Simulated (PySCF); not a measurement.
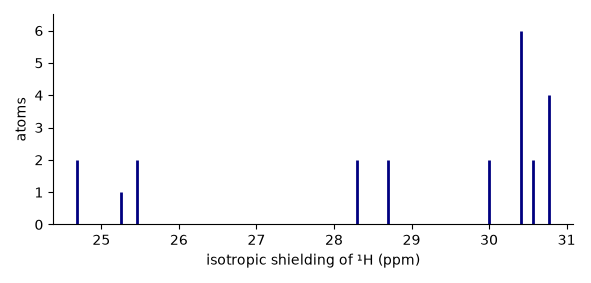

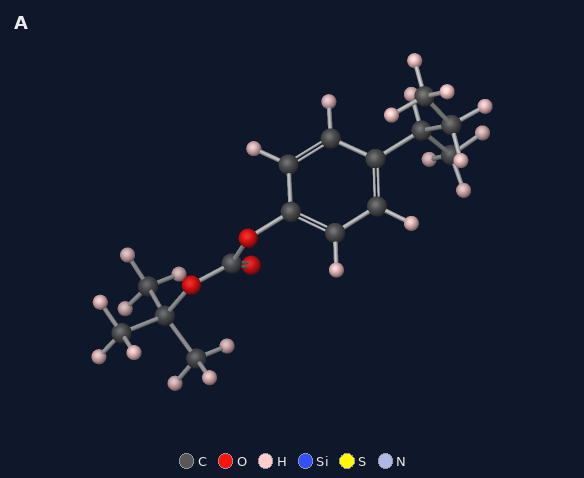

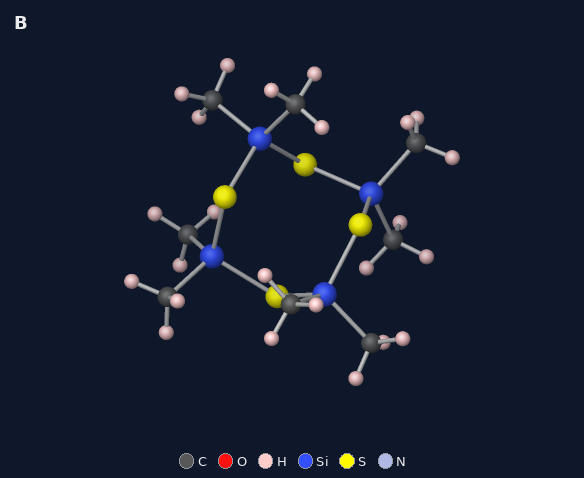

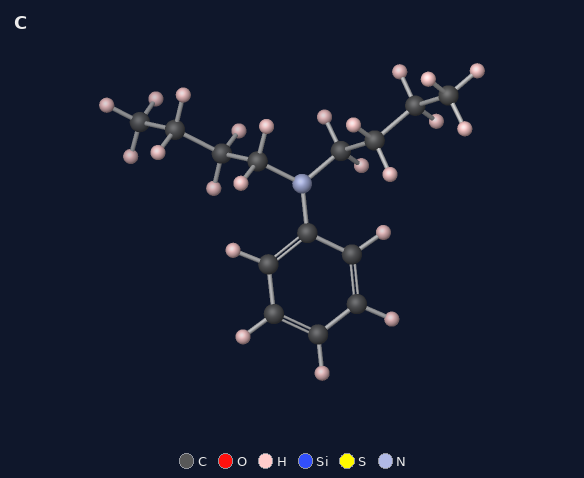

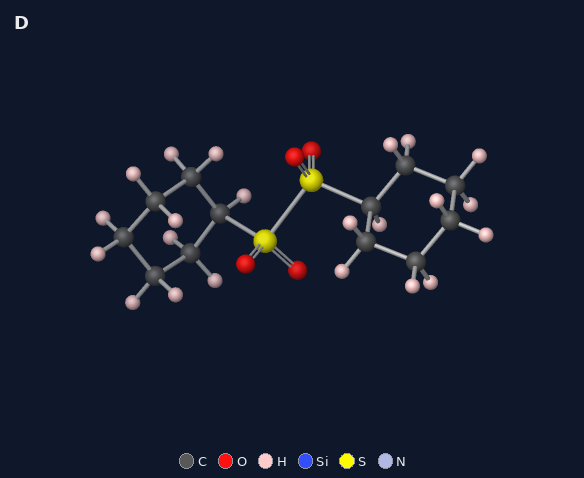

The sticks are computed shieldings of one of the molecules, for one fixed geometry (GFN2-xTB) without averaging over rotations. Low shielding means a high chemical shift. Method: GIAO KT3/pcSseg-1 NMR shielding, non-relativistic, gas phase (PySCF 2.14.0).

Which molecule gives this pattern?

C, `CCCCN(CCCC)c1ccccc1`. Its 23 H atoms give lines at 24.68 (2 atoms), 25.26, 25.46 (2 atoms), 28.30 (2 atoms), 28.70 (2 atoms), 29.99 (2 atoms), 30.41 (6 atoms), 30.56 (2 atoms), 30.78 (4 atoms) ppm.

The geometry is semi-empirical. Around Si such bond lengths and angles can be off by a tenth of an ångström or more and by several degrees, and values that hang on the shape move with them.

Timing: 4 timed runs behind this (KT3/pcSseg-1 NMR shielding; inputs of 38 to 40 atoms) needed 38 to 91 s of wall time each, on one thread of Arm Neoverse N1 or Arm Neoverse V1. The hosts were shared with other jobs.
